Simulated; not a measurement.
# Sr on the Fe(110) surface

Sr atoms on one face of a Fe(110) slab of four planes, one for every four atoms of the outermost plane. The atoms were relaxed with RPBE. Deeper planes are drawn paler.

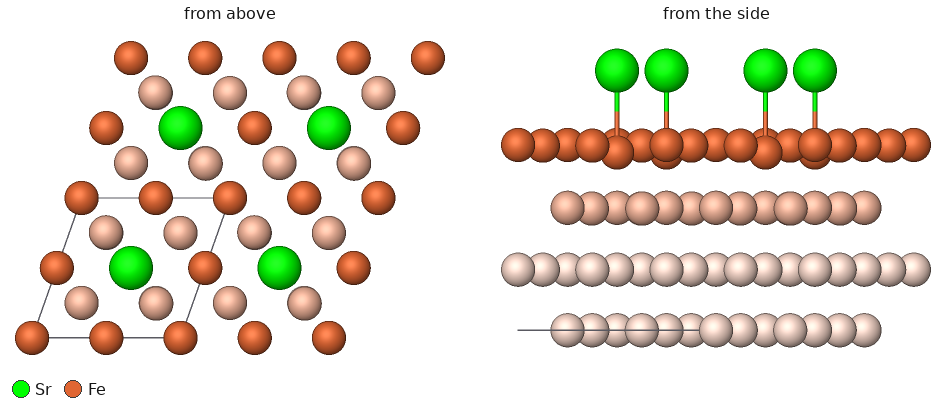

Each Sr sits on top of one atom, 2.56 Å above the outermost plane of Fe, with Sr–Fe distances of 2.74 Å. Whether another site would be lower in energy isn't told by this run.

Cost of the run (relaxation of atoms and DOS, RPBE, spin-polarised, SrFe16, 17 atoms, k-mesh 7×7×1, cutoff 420 eV): 31 min of wall time on 4 threads of Arm Neoverse V1, shared host.
